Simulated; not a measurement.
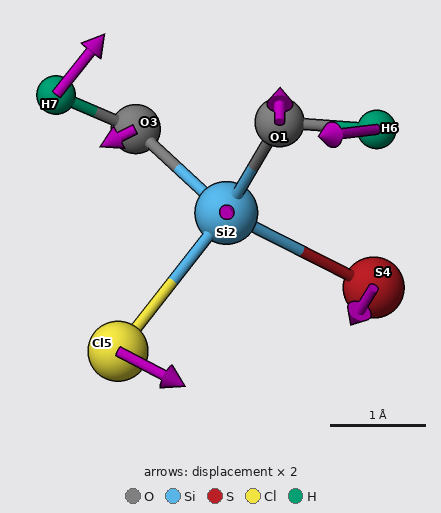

A relaxation of SiH2SO2Cl (multiplicity 2) (coarse preliminary run). The starting structure is drawn; purple arrows show the displacements, magnified 2 times. The two geometries are superimposed by the best rigid fit.

The picture is a ball-and-stick view, seen at a tilt.

The start comes from a force field.

These are results of UKS PBE-D4/def2-SVP, not measurements. Set-up: force threshold 0.03 eV/Å; at most 200 steps.

> What did the optimiser do to the structure, and how much energy did it gain?

After 11 accepted moves (13 points after the start) the energy has fallen by 0.420 eV. The largest force component goes from 3.2 to 0.0072 eV/Å. The line search rejected the trial steps at points 6, 11 of the run, counted from 0. The largest move after the best rigid fit is that of H6, 0.48 Å. By element the largest moves are H 0.48 Å, Cl 0.42 Å, S 0.31 Å, O 0.25 Å, Si 0.07 Å. Near-neighbour distances that change, for instance: Si2–S4 2.038 → 2.106 Å, Si2–Cl5 2.034 → 2.093 Å, O1–H6 1.028 → 0.974 Å, O1–Si2 1.615 → 1.666 Å. Among the angles between lasting bonds that change: S4–Si2–Cl5 111.6° → 98.9°, O1–Si2–S4 110.1° → 117.8°, Si2–O1–H6 110.9° → 115.7°. Among other motions, groups turn about O1–Si2 by about 50°, Si2–O3 by about 40°.

Time and hardware: the run behind this (7 atoms in its input) took 25 s of wall time on 4 threads (processor not recorded). The program was a development build.
